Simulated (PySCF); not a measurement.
# Geometry relaxation of WF6

The run: geometry relaxation of WF6. Method and program: PBE0-D3(BJ)/def2-SVP geometry optimisation, gas phase (PySCF 2.14.0).

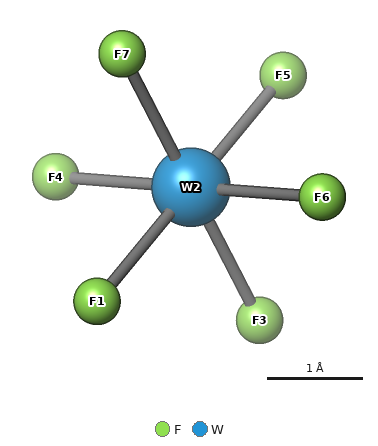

Fig. 1: The input geometry (ball-and-stick view, seen at a tilt; atoms are numbered from 1 in the order of the input). Sticks mark near contacts. Bond lengths as drawn: F–W 1.83 to 1.87 Å.

### The input
```
{"job": {"xc": "PBE0", "basis": "def2-SVP", "d3": "d3bj", "grid": 1, "maxiter": 30, "shake": 0.01, "kind": "geom"}, "charge": 0, "multiplicity": 1}
F      0.723460    -0.435470    -1.741010
W     -0.004990    -0.003940    -0.100000
F     -0.126970    -1.791710     0.294270
F      1.727730     0.059580     0.607990
F     -0.706190     0.405590     1.538180
F     -1.696880    -0.052010    -0.809810
F      0.117790     1.788860    -0.497630
```

The first line tells a small driver script what to run in PySCF; the rest is the geometry in Å.

Hardware: 1 CPU thread, shared host.

Launch command:
```bash
OMP_NUM_THREADS=1 python <driver script> task.json out
```

### What the program printed
```
step   0  E = -665.37708627  max force = 0.024946
step   1  E = -665.37336427  max force = 0.046286
step   2  E = -665.37582861  max force = 0.021982
step   3  E = -665.37623200  max force = 0.016561
step   4  E = -665.37732798  max force = 0.005101
step   5  E = -665.37718842  max force = 0.006419
step   6  E = -665.37773083  max force = 0.004485
step   7  E = -665.37800735  max force = 0.001771
step   8  E = -665.37788447  max force = 0.003271
step   9  E = -665.37823095  max force = 0.001476
step  10  E = -665.37828237  max force = 0.001610
step  11  E = -665.37830849  max force = 0.000936
step  12  E = -665.37826745  max force = 0.001811
step  13  E = -665.37829523  max force = 0.001271
step  14  E = -665.37831494  max force = 0.000388
optimisation converged
```

### Trajectory as extended XYZ (Å, eV, eV/Å), 14 of the 15 frames kept, from step=0 to step=14
```
7
Properties=species:S:1:pos:R:3:forces:R:3 step=0 energy=-18105.83274
F     0.7235   -0.4355   -1.7410   -0.1678   0.0952   0.1798
W    -0.0050   -0.0039   -0.1000    1.2828   0.0704  -0.1539
F    -0.1270   -1.7917    0.2943    0.0386  -0.1065   0.0756
F     1.7277    0.0596    0.6080   -1.0027  -0.0844  -0.3107
F    -0.7062    0.4056    1.5382   -0.0777   0.0602   0.3207
F    -1.6969   -0.0520   -0.8098   -0.0185   0.0359  -0.0835
F     0.1178    1.7889   -0.4976   -0.0546  -0.0708  -0.0282
7
Properties=species:S:1:pos:R:3:forces:R:3 step=1 energy=-18105.73146
F     1.2705   -0.3011   -1.4298    0.3784  -0.0797  -0.2759
W     0.0332   -0.0100   -0.1189   -2.3801  -0.3021  -0.1993
F     0.0491   -1.8235    0.2194    0.0682   0.1644   0.0044
F     1.2428    0.3194    1.1536    1.8174   0.2590   1.1180
F    -1.1515    0.2889    1.2882    0.0469  -0.1410  -0.6233
F    -1.4255   -0.2641   -1.2153    0.0345  -0.0331  -0.0234
F     0.0152    1.7612   -0.6048    0.0346   0.1325  -0.0004
7
Properties=species:S:1:pos:R:3:forces:R:3 step=2 energy=-18105.79852
F     1.3103   -0.2932   -1.3892   -0.0369  -0.0721  -0.2992
W     0.0200   -0.0095   -0.1177   -1.1303  -0.0268   0.2789
F     0.0454   -1.8192    0.2257   -0.0037   0.1135  -0.0156
F     1.3207    0.3041    1.1175    0.4143   0.1114   0.4282
F    -1.2021    0.2792    1.2478    0.4402  -0.0312  -0.1666
F    -1.4602   -0.2540   -1.1876    0.2757  -0.1298  -0.2662
F    -0.0002    1.7634   -0.6041    0.0407   0.0350   0.0405
7
Properties=species:S:1:pos:R:3:forces:R:3 step=3 energy=-18105.80950
F     1.2441   -0.3128   -1.4520   -0.0857   0.0782   0.2179
W     0.0154   -0.0081   -0.1091    0.4633   0.2716   0.4139
F     0.0377   -1.8137    0.2255    0.0630  -0.0206   0.1232
F     1.3245    0.3296    1.1792   -0.3912  -0.2677  -0.8516
F    -1.1675    0.2849    1.2640   -0.2013  -0.0217  -0.0093
F    -1.4211   -0.2785   -1.2285    0.1285   0.0379   0.0554
F     0.0007    1.7695   -0.5867    0.0234  -0.0777   0.0505
7
Properties=species:S:1:pos:R:3:forces:R:3 step=4 energy=-18105.83932
F     1.2449   -0.2953   -1.4412   -0.0414  -0.0476   0.0289
W     0.0112   -0.0061   -0.1062    0.1153   0.0977   0.1247
F     0.0444   -1.8060    0.2585    0.0074  -0.0697  -0.0043
F     1.3403    0.3011    1.1359   -0.0199  -0.0185  -0.2623
F    -1.1809    0.2776    1.2613   -0.1043   0.0652   0.0735
F    -1.4215   -0.2680   -1.2267    0.0215  -0.0959  -0.0864
F    -0.0045    1.7676   -0.5893    0.0214   0.0689   0.1259
7
Properties=species:S:1:pos:R:3:forces:R:3 step=5 energy=-18105.83552
F     1.2419   -0.3242   -1.4222   -0.0270   0.1151  -0.1771
W     0.0081   -0.0039   -0.0989   -0.3301  -0.0590  -0.1510
F     0.0406   -1.8134    0.2296   -0.0080   0.0297   0.2587
F     1.3628    0.3242    1.0849    0.2685  -0.0663   0.2745
F    -1.1941    0.2957    1.2628    0.1014  -0.0868   0.0619
F    -1.4215   -0.2877   -1.2192    0.0246   0.0748  -0.1676
F    -0.0040    1.7800   -0.5446   -0.0295  -0.0075  -0.0995
7
Properties=species:S:1:pos:R:3:forces:R:3 step=6 energy=-18105.85028
F     1.2311   -0.3071   -1.4388   -0.0314   0.0104  -0.0688
W     0.0079   -0.0040   -0.1002   -0.2306  -0.0321  -0.0784
F     0.0404   -1.8082    0.2584    0.0009   0.0423   0.0878
F     1.3643    0.3075    1.0933    0.1752  -0.0147   0.0925
F    -1.1881    0.2848    1.2693    0.0648  -0.0065  -0.0108
F    -1.4169   -0.2793   -1.2307    0.0426  -0.0002  -0.0628
F    -0.0049    1.7772   -0.5590   -0.0215   0.0008   0.0405
7
Properties=species:S:1:pos:R:3:forces:R:3 step=8 energy=-18105.85446
F     1.1379   -0.2895   -1.5148    0.0252  -0.1506   0.0359
W     0.0023   -0.0043   -0.0963    0.1444  -0.0031  -0.0980
F     0.0099   -1.7931    0.3288    0.1418  -0.0380  -0.0759
F     1.4532    0.2869    0.9990   -0.0484  -0.0814  -0.0172
F    -1.1433    0.2723    1.3125   -0.0423   0.1682   0.0302
F    -1.4221   -0.2876   -1.2239   -0.0650   0.0546   0.0384
F    -0.0040    1.7863   -0.5129   -0.1556   0.0502   0.0866
7
Properties=species:S:1:pos:R:3:forces:R:3 step=9 energy=-18105.86389
F     1.1284   -0.3123   -1.5207   -0.0290   0.0024   0.0412
W     0.0019   -0.0023   -0.0985    0.0759  -0.0513  -0.0511
F     0.0351   -1.7944    0.3189   -0.0188   0.0442  -0.0385
F     1.4610    0.2705    0.9896   -0.0448   0.0150  -0.0316
F    -1.1324    0.2922    1.3197    0.0323   0.0256  -0.0322
F    -1.4376   -0.2748   -1.2118   -0.0049  -0.0039   0.0741
F    -0.0225    1.7919   -0.5049   -0.0107  -0.0320   0.0382
7
Properties=species:S:1:pos:R:3:forces:R:3 step=10 energy=-18105.86529
F     1.1171   -0.3172   -1.5294    0.0049   0.0137  -0.0270
W     0.0032   -0.0032   -0.1005    0.0828  -0.0114   0.0005
F     0.0358   -1.7941    0.3119   -0.0190  -0.0405   0.0048
F     1.4700    0.2692    0.9769   -0.0239   0.0075  -0.0212
F    -1.1139    0.2988    1.3273   -0.0151   0.0094   0.0414
F    -1.4521   -0.2728   -1.1913   -0.0365  -0.0115   0.0131
F    -0.0261    1.7901   -0.5025    0.0068   0.0327  -0.0115
7
Properties=species:S:1:pos:R:3:forces:R:3 step=11 energy=-18105.86600
F     1.0797   -0.3216   -1.5611   -0.0076   0.0252  -0.0320
W     0.0053   -0.0048   -0.1031   -0.0058   0.0256   0.0470
F     0.0353   -1.7958    0.3107   -0.0047  -0.0206   0.0103
F     1.5008    0.2622    0.9335    0.0048  -0.0019  -0.0001
F    -1.0704    0.3100    1.3550    0.0070  -0.0254   0.0269
F    -1.4848   -0.2704   -1.1474   -0.0116  -0.0033  -0.0039
F    -0.0321    1.7913   -0.4952    0.0179   0.0004  -0.0481
7
Properties=species:S:1:pos:R:3:forces:R:3 step=12 energy=-18105.86488
F     0.9999   -0.3214   -1.6201   -0.0031   0.0213  -0.0229
W     0.0073   -0.0065   -0.1051   -0.0658   0.0576   0.0931
F     0.0405   -1.7966    0.3125    0.0213  -0.0199   0.0023
F     1.5564    0.2497    0.8510    0.0229  -0.0119   0.0148
F    -0.9872    0.3229    1.4070    0.0094  -0.0565   0.0149
F    -1.5388   -0.2686   -1.0651   -0.0038   0.0099  -0.0282
F    -0.0442    1.7913   -0.4877    0.0191  -0.0006  -0.0741
7
Properties=species:S:1:pos:R:3:forces:R:3 step=13 energy=-18105.86564
F     0.9987   -0.3161   -1.6206    0.0001   0.0031  -0.0126
W     0.0067   -0.0060   -0.1040   -0.0549   0.0460   0.0654
F     0.0435   -1.7970    0.3112    0.0189  -0.0094  -0.0141
F     1.5555    0.2493    0.8532    0.0173  -0.0025   0.0073
F    -0.9873    0.3174    1.4095    0.0062  -0.0330   0.0068
F    -1.5390   -0.2678   -1.0653    0.0006   0.0044  -0.0126
F    -0.0442    1.7911   -0.4918    0.0118  -0.0086  -0.0402
7
Properties=species:S:1:pos:R:3:forces:R:3 step=14 energy=-18105.86618
F     0.9995   -0.3163   -1.6175    0.0001  -0.0066   0.0047
W     0.0056   -0.0050   -0.1019   -0.0158   0.0140   0.0170
F     0.0446   -1.7971    0.3096    0.0110   0.0005  -0.0200
F     1.5524    0.2493    0.8597    0.0019   0.0072  -0.0055
F    -0.9901    0.3154    1.4109    0.0013  -0.0108   0.0002
F    -1.5384   -0.2650   -1.0668   -0.0003  -0.0028   0.0054
F    -0.0398    1.7896   -0.5017    0.0019  -0.0015  -0.0017
```

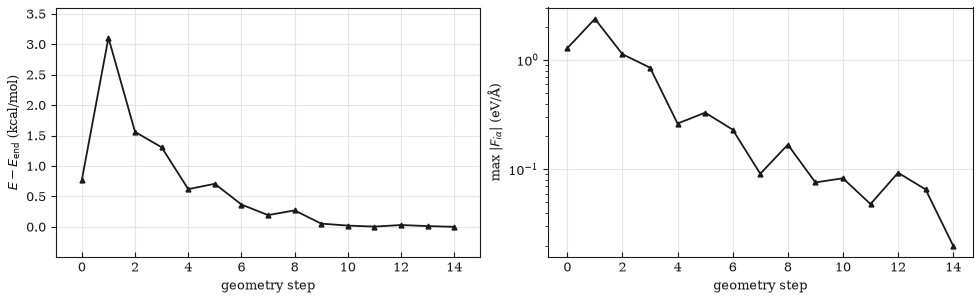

Fig. 2: Progress of the relaxation, step by step (steps are counted from 0).

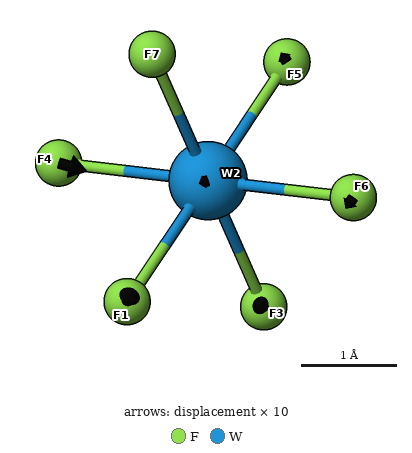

Fig. 3: The starting structure with the displacements as black arrows, magnified 10 times (ball-and-stick view, seen at a tilt). The two geometries are laid on each other by the best rigid fit. The largest move after the best rigid fit is that of F4, 0.032 Å. Largest moves by element: F 0.032 Å, W 0.011 Å. Among the contacts that change: W2–F4 1.873 → 1.839 Å, F1–W2 1.847 → 1.839 Å, W2–F3 1.835 → 1.839 Å. Over 14 geometry steps the energy falls by 0.77 kcal/mol. The largest force component goes from 1.3 to 0.02 eV/Å. (Atoms are counted from 1 in the order of the input.)

### Results in brief

```json
{"quantity": "outcome", "value": "converged"}
{"quantity": "total energy", "value": "−665.378315 hartree"}
{"quantity": "dipole moment", "value": "0.02 D"}
{"quantity": "point group", "value": "Oh"}
{"quantity": "wall time", "value": "1.9 min"}
{"quantity": "peak memory", "value": "0.49 GiB"}
```

Hardware: one thread of Arm Neoverse V2. The machine was shared with other jobs.
